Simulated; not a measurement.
# Run report: Si2H5OF, geometry relaxation

- system: Si2H5OF, SMILES O[SiH](F)[SiH3]
- method: B3LYP/def2-SVP, RKS

The geometry comes from this level: PBE0-D4/def2-TZVP. Figures and captions count atoms from 1; the log counts them from 0 in places.

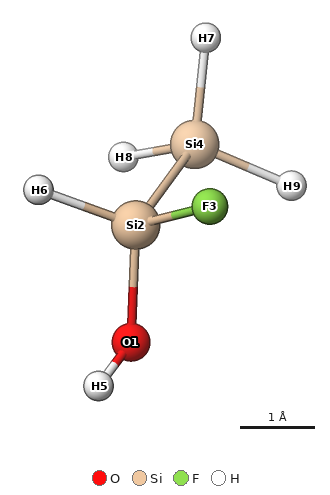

Figure 1. The starting structure (ball-and-stick view, seen at an oblique angle; atoms are numbered from 1 in the order of the input). Bond lengths as drawn: F–Si 1.60 Å, H–O 0.96 Å, H–Si 1.49 Å, O–Si 1.64 Å and Si–Si 2.34 Å.

The input:
```yaml
crystal:
  periodic: [false, false, false]
  atoms:
    - {symbol: O, position_ang: [-0.392500, -0.610800, 1.768100]}
    - {symbol: Si, position_ang: [-0.831500, -0.160600, 0.257700]}
    - {symbol: F, position_ang: [-1.775600, 1.133800, 0.319400]}
    - {symbol: Si, position_ang: [1.135000, 0.371100, -0.891700]}
    - {symbol: H, position_ang: [-1.050500, -1.005600, 2.343000]}
    - {symbol: H, position_ang: [-1.664600, -1.215400, -0.380600]}
    - {symbol: H, position_ang: [0.798700, 0.860600, -2.255200]}
    - {symbol: H, position_ang: [1.981700, -0.845200, -1.013900]}
    - {symbol: H, position_ang: [1.887800, 1.425600, -0.163800]}
basis:
  gaussian: {orbitals: def2-SVP}
magnetization: {spin_polarized: false, initial_magnetization: 0}
hamiltonian: {xc: {name: B3LYP}}
relax: {}
```

Run as:
```bash
dft run run.yaml --threads 1 --pin off --max-ram 3480MiB --events-out events.jsonl --progress --plain --runs-dir runs
```

What the program printed:
```
The last accepted step is kept in runs//last_step.txt (removed where the run ends without a failure and the disk answers)
Functional definition: B3LYP
  name "B3LYP"
  parameter a0 = 0.2
  parameter ax = 0.72
  parameter ac = 0.81
  exchange = (1 - a0 - ax)*slater_x + ax*b88_x + a0*exact_x
  correlation = (1 - ac)*vwn_rpa_c + ac*lyp_c
894 factors; integrals over basis functions are off by at most 4.4e-4 eV
mean field evaluation 1: about -20590.2197 eV, gradient 5.6e1 eV
mean field evaluation 2: about -20580.7321 eV, gradient 9.2e1 eV
mean field evaluation 4: about -20595.3928 eV, gradient 4.2e0 eV
mean field evaluation 8: about -20595.4253 eV, gradient 1.6e-2 eV
mean field -20595.42530249 eV, -756.8679197858 hartree, gradient 2.2e-5 eV, S^2 0.000000; 0 other end points of the search recorded, 0 dependent functions left out
the calculation of the forces begins
reference -20595.42555224 eV, -756.8679289639 hartree; 25, 25 occupied and 64, 64 virtual orbitals, 894 factors
relax step   1: F+E_penalty+E_count = -20595.42530249 eV  Δ(F+E_penalty+E_count) = +0.000e0 eV  max|allowed force component| = 8.993e-1 eV/Å  Δτ_max = 0.0000 Å  (23 SCF iters, accepted)
these checks for a lower state are left out or cut short: starts, cluster_reference, orbital_swaps, neighbouring_geometries, increment
894 factors; integrals over basis functions are off by at most 4.5e-4 eV
mean field evaluation 16: about -20595.4404 eV, gradient 3.4e-3 eV
mean field -20595.44524968 eV, -756.8686528317 hartree, gradient 3.8e-5 eV, S^2 0.000000; 0 other end points of the search recorded, 0 dependent functions left out
the calculation of the forces begins
reference -20595.44550010 eV, -756.8686620343 hartree; 25, 25 occupied and 64, 64 virtual orbitals, 894 factors
relax step   2: F+E_penalty+E_count = -20595.44524968 eV  Δ(F+E_penalty+E_count) = -1.995e-2 eV  max|allowed force component| = 4.839e-1 eV/Å  Δτ_max = 0.0214 Å  (25 SCF iters, accepted)
these checks for a lower state are left out or cut short: starts, cluster_reference, orbital_swaps, neighbouring_geometries, increment
894 factors; integrals over basis functions are off by at most 4.5e-4 eV
mean field -20595.45292931 eV, -756.8689350528 hartree, gradient 4.0e-5 eV, S^2 0.000000; 0 other end points of the search recorded, 0 dependent functions left out
the calculation of the forces begins
reference -20595.45317980 eV, -756.8689442581 hartree; 25, 25 occupied and 64, 64 virtual orbitals, 894 factors
relax step   3: F+E_penalty+E_count = -20595.45292931 eV  Δ(F+E_penalty+E_count) = -7.680e-3 eV  max|allowed force component| = 6.908e-2 eV/Å  Δτ_max = 0.0178 Å  (24 SCF iters, accepted)
these checks for a lower state are left out or cut short: starts, cluster_reference, orbital_swaps, neighbouring_geometries, increment
894 factors; integrals over basis functions are off by at most 4.5e-4 eV
mean field -20595.45347859 eV, -756.8689552385 hartree, gradient 4.0e-5 eV, S^2 0.000000; 0 other end points of the search recorded, 0 dependent functions left out
the calculation of the forces begins
reference -20595.45372874 eV, -756.8689644313 hartree; 25, 25 occupied and 64, 64 virtual orbitals, 894 factors
relax step   4: F+E_penalty+E_count = -20595.45347859 eV  Δ(F+E_penalty+E_count) = -5.493e-4 eV  max|allowed force component| = 5.313e-2 eV/Å  Δτ_max = 0.0212 Å  (24 SCF iters, accepted)
these checks for a lower state are left out or cut short: starts, cluster_reference, orbital_swaps, neighbouring_geometries, increment
894 factors; integrals over basis functions are off by at most 4.5e-4 eV
mean field evaluation 32: about -20595.4537 eV, gradient 4.0e-2 eV
mean field -20595.45368107 eV, -756.8689626793 hartree, gradient 4.0e-5 eV, S^2 0.000000; 0 other end points of the search recorded, 0 dependent functions left out
the calculation of the forces begins
reference -20595.45393132 eV, -756.8689718758 hartree; 25, 25 occupied and 64, 64 virtual orbitals, 894 factors
relax step   5: F+E_penalty+E_count = -20595.45368107 eV  Δ(F+E_penalty+E_count) = -2.025e-4 eV  max|allowed force component| = 2.635e-2 eV/Å  Δτ_max = 0.0076 Å  (24 SCF iters, accepted)
these checks for a lower state are left out or cut short: starts, cluster_reference, orbital_swaps, neighbouring_geometries, increment
894 factors; integrals over basis functions are off by at most 4.5e-4 eV
mean field -20595.45372355 eV, -756.8689642406 hartree, gradient 1.9e-5 eV, S^2 0.000000; 0 other end points of the search recorded, 0 dependent functions left out
the calculation of the forces begins
reference -20595.45397385 eV, -756.8689734390 hartree; 25, 25 occupied and 64, 64 virtual orbitals, 894 factors
relax step   6: F+E_penalty+E_count = -20595.45372355 eV  Δ(F+E_penalty+E_count) = -4.248e-5 eV  max|allowed force component| = 1.172e-2 eV/Å  Δτ_max = 0.0057 Å  (22 SCF iters, accepted)
these checks for a lower state are left out or cut short: starts, cluster_reference, orbital_swaps, neighbouring_geometries, increment
894 factors; integrals over basis functions are off by at most 4.5e-4 eV
mean field -20595.45374288 eV, -756.8689649510 hartree, gradient 1.7e-5 eV, S^2 0.000000; 0 other end points of the search recorded, 0 dependent functions left out
the calculation of the forces begins
reference -20595.45399318 eV, -756.8689741493 hartree; 25, 25 occupied and 64, 64 virtual orbitals, 894 factors
relax step   7: F+E_penalty+E_count = -20595.45374288 eV  Δ(F+E_penalty+E_count) = -1.933e-5 eV  max|allowed force component| = 1.491e-3 eV/Å  Δτ_max = 0.0040 Å  (21 SCF iters, accepted)
```

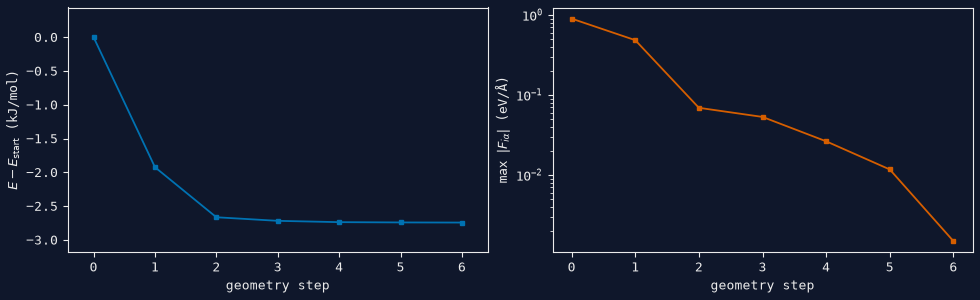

Figure 2. Progress of the relaxation, step by step (the first geometry is step 0 here and step 1 in the log).

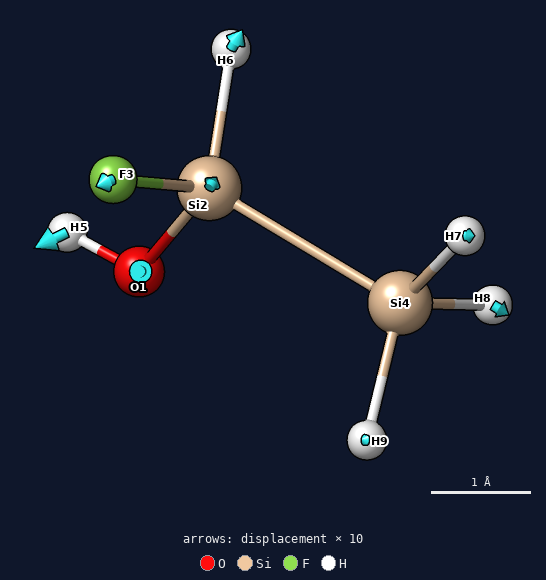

Figure 3. The starting structure with the displacements as teal arrows, magnified 10 times (ball-and-stick view, seen at a tilt). The two geometries are laid on each other by the best rigid fit. The largest move after the best rigid fit is that of H5, 0.039 Å. By element the largest moves are H 0.039 Å, O 0.030 Å, F 0.023 Å, Si 0.017 Å. Distances before and after: Si2–F3 1.603 → 1.634 Å, O1–Si2 1.636 → 1.659 Å, O1–H5 0.959 → 0.965 Å, Si2–Si4 2.339 → 2.346 Å. The energy falls by 2.74 kJ/mol in 6 geometry steps. The largest force component goes from 0.9 to 0.0015 eV/Å. (Atoms are counted from 1 in the order of the input.)

```
894 factors; integrals over basis functions are off by at most 4.5e-4 eV
mean field -20595.45374288 eV, -756.8689649510 hartree, gradient 1.7e-5 eV, S^2 0.000000; 1 other end points of the search recorded, 0 dependent functions left out
the calculation of the forces begins
reference -20595.45399318 eV, -756.8689741493 hartree; 25, 25 occupied and 64, 64 virtual orbitals, 894 factors
Total energy: -20595.45399318 eV, -756.8689741493 hartree
Atom 0 at    -0.383933    -0.637118     1.779451 Å, force     0.001147     0.000383    -0.000945 eV/Å
Atom 1 at    -0.833516    -0.175855     0.250703 Å, force    -0.000722    -0.001401     0.000895 eV/Å
Atom 2 at    -1.783638     1.151425     0.331019 Å, force     0.001491     0.000822    -0.000825 eV/Å
Atom 3 at     1.137978     0.368623    -0.897537 Å, force    -0.000848     0.000101     0.000338 eV/Å
Atom 4 at    -1.061055    -0.983748     2.373924 Å, force    -0.000333    -0.000105    -0.000611 eV/Å
Atom 5 at    -1.674476    -1.220368    -0.403802 Å, force    -0.000434    -0.000047     0.000467 eV/Å
Atom 6 at     0.804264     0.862610    -2.266109 Å, force    -0.000009     0.000149     0.000445 eV/Å
Atom 7 at     2.000401    -0.843389    -1.022453 Å, force     0.000455     0.000245     0.000287 eV/Å
Atom 8 at     1.882474     1.431320    -0.162197 Å, force    -0.000747    -0.000146    -0.000052 eV/Å
Dipole moment:    -0.075721    -0.296060     0.088610 e Å
```

Trajectory as extended XYZ (Å, eV, eV/Å), 7 frames, from step=1 to step=7:
```
9
Properties=species:S:1:pos:R:3:forces:R:3 step=1 energy=-20595.42530
O    -0.3925   -0.6108    1.7681    0.4124  -0.0794   0.5121
Si   -0.8315   -0.1606    0.2577    0.3726  -0.6335  -0.6433
F    -1.7756    1.1338    0.3194   -0.6209   0.8993   0.0421
Si    1.1350    0.3711   -0.8917   -0.0528  -0.0132   0.0129
H    -1.0505   -1.0056    2.3430   -0.2021  -0.1296   0.2269
H    -1.6646   -1.2154   -0.3806   -0.0331  -0.0768  -0.0796
H     0.7987    0.8606   -2.2552   -0.0048   0.0400  -0.0997
H     1.9817   -0.8452   -1.0139    0.0730  -0.0811  -0.0150
H     1.8878    1.4256   -0.1638    0.0558   0.0744   0.0437
9
Properties=species:S:1:pos:R:3:forces:R:3 step=2 energy=-20595.44525
O    -0.3941   -0.6178    1.7803    0.1499  -0.0800   0.3168
Si   -0.8372   -0.1667    0.2603    0.2701  -0.3733  -0.4274
F    -1.7775    1.1464    0.3202   -0.3608   0.4839   0.0363
Si    1.1331    0.3699   -0.8961    0.0004  -0.0019   0.0203
H    -1.0552   -1.0061    2.3639   -0.0492  -0.0243   0.0570
H    -1.6665   -1.2218   -0.3927   -0.0150  -0.0025   0.0019
H     0.8077    0.8655   -2.2649   -0.0203   0.0045  -0.0198
H     1.9905   -0.8440   -1.0214    0.0150  -0.0255  -0.0019
H     1.8877    1.4281   -0.1666    0.0099   0.0192   0.0168
9
Properties=species:S:1:pos:R:3:forces:R:3 step=3 energy=-20595.45293
O    -0.3844   -0.6228    1.7756   -0.0185  -0.0284   0.0691
Si   -0.8403   -0.1688    0.2479    0.0490  -0.0422  -0.0135
F    -1.7923    1.1563    0.3200   -0.0128   0.0150   0.0004
Si    1.1394    0.3681   -0.8924   -0.0266   0.0112  -0.0256
H    -1.0453   -1.0010    2.3700    0.0125   0.0250  -0.0311
H    -1.6774   -1.2225   -0.3991    0.0043   0.0205  -0.0010
H     0.7999    0.8619   -2.2606    0.0262  -0.0005   0.0052
H     1.9986   -0.8474   -1.0188   -0.0163   0.0145   0.0036
H     1.8904    1.4296   -0.1596   -0.0178  -0.0151  -0.0071
9
Properties=species:S:1:pos:R:3:forces:R:3 step=4 energy=-20595.45348
O    -0.3814   -0.6335    1.7834   -0.0006   0.0323  -0.0531
Si   -0.8331   -0.1748    0.2536    0.0097   0.0100  -0.0202
F    -1.7870    1.1506    0.3242    0.0098  -0.0067   0.0213
Si    1.1365    0.3702   -0.8971    0.0156  -0.0049  -0.0054
H    -1.0618   -0.9878    2.3682   -0.0235  -0.0204   0.0466
H    -1.6724   -1.2222   -0.3977    0.0003  -0.0094   0.0018
H     0.8062    0.8665   -2.2660   -0.0061  -0.0020   0.0082
H     1.9948   -0.8449   -1.0237    0.0008   0.0034   0.0003
H     1.8868    1.4293   -0.1619   -0.0060  -0.0023   0.0006
9
Properties=species:S:1:pos:R:3:forces:R:3 step=5 energy=-20595.45368
O    -0.3858   -0.6339    1.7810    0.0140  -0.0048  -0.0052
Si   -0.8323   -0.1758    0.2503   -0.0201   0.0012   0.0263
F    -1.7844    1.1501    0.3313    0.0036   0.0001  -0.0135
Si    1.1384    0.3692   -0.8983    0.0030   0.0001   0.0023
H    -1.0634   -0.9841    2.3727   -0.0005   0.0013  -0.0017
H    -1.6720   -1.2231   -0.4014    0.0008   0.0025  -0.0067
H     0.8042    0.8655   -2.2659   -0.0003  -0.0008  -0.0004
H     1.9988   -0.8440   -1.0247    0.0012  -0.0001  -0.0017
H     1.8851    1.4297   -0.1621   -0.0018   0.0006   0.0005
9
Properties=species:S:1:pos:R:3:forces:R:3 step=6 energy=-20595.45372
O    -0.3832   -0.6381    1.7785   -0.0036  -0.0010   0.0069
Si   -0.8340   -0.1767    0.2504    0.0117   0.0066  -0.0086
F    -1.7838    1.1507    0.3309   -0.0024  -0.0015   0.0014
Si    1.1375    0.3686   -0.8972   -0.0009  -0.0022  -0.0003
H    -1.0604   -0.9801    2.3756    0.0006  -0.0013  -0.0012
H    -1.6731   -1.2210   -0.4060   -0.0077  -0.0030   0.0024
H     0.8037    0.8637   -2.2653    0.0006   0.0008  -0.0006
H     1.9992   -0.8438   -1.0230    0.0016   0.0005  -0.0004
H     1.8825    1.4302   -0.1610    0.0000   0.0011   0.0003
9
Properties=species:S:1:pos:R:3:forces:R:3 step=7 energy=-20595.45374
O    -0.3839   -0.6371    1.7795    0.0011   0.0004  -0.0009
Si   -0.8335   -0.1759    0.2507   -0.0007  -0.0014   0.0009
F    -1.7836    1.1514    0.3310    0.0015   0.0008  -0.0008
Si    1.1380    0.3686   -0.8975   -0.0008   0.0001   0.0003
H    -1.0611   -0.9837    2.3739   -0.0003  -0.0001  -0.0006
H    -1.6745   -1.2204   -0.4038   -0.0004   0.0000   0.0005
H     0.8043    0.8626   -2.2661    0.0000   0.0001   0.0004
H     2.0004   -0.8434   -1.0225    0.0005   0.0002   0.0003
H     1.8825    1.4313   -0.1622   -0.0007  -0.0001  -0.0001
```

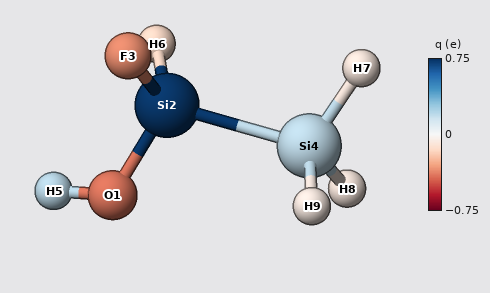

Figure 4. Mulliken charges, as the colour of each atom (ball-and-stick view, seen at a tilt; atoms are numbered from 1 in the order of the input). By element: O −0.39, Si +0.18 to +0.72, F −0.35 and H −0.14 to +0.20 e.

Summary:

```json
{"quantity": "outcome", "value": "converged"}
{"quantity": "total energy", "value": "−756.868974 hartree"}
{"quantity": "basis functions", "value": "89"}
{"quantity": "largest force", "value": "0.002 eV/Å"}
{"quantity": "SCF solution under orbital rotations", "value": "stable"}
{"quantity": "dipole moment", "value": "1.53 D"}
{"quantity": "hardware", "value": "1 thread of Arm Neoverse V1, 24 GiB of memory available, shared host"}
{"quantity": "wall time", "value": "25 s"}
{"quantity": "peak memory", "value": "0.17 GiB"}
```
